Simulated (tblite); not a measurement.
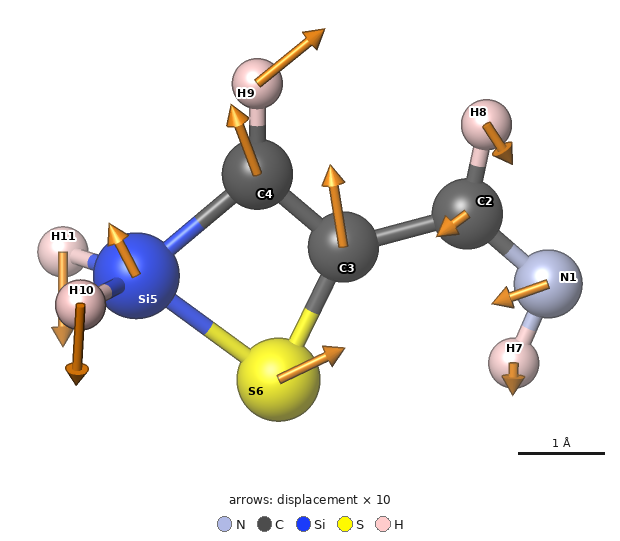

A relaxation of C$_{3}$H$_{5}$NSSi. The starting structure is drawn; orange arrows show the displacements, magnified 10 times. The two geometries are superimposed by the best rigid fit.

Style: ball-and-stick. Shown at a tilt.

These are results of GFN2-xTB geometry optimisation, gas phase (tblite), not measurements. 

**What happened in the run?**

The largest moves after the best rigid fit, 0.11 Å, are those of H10 and H11. By element the largest moves are H 0.11 Å, C 0.10 Å, S 0.09 Å, Si 0.07 Å, N 0.07 Å. Some distances before and after: Si5–S6 2.108 → 2.212 Å, C2–C3 1.500 → 1.452 Å, Si5–H11 1.491 → 1.452 Å, Si5–H10 1.478 → 1.452 Å. Among the angles between lasting bonds that change: C2–C3–S6 129.7° → 121.6°, C3–C4–H9 131.7° → 124.9°, Si5–C4–H9 129.9° → 136.4°. Over 33 geometry steps the energy falls by 6.80 kcal/mol. The run took 0.3 s on 1 thread of Arm Neoverse N1, with other jobs on the host.
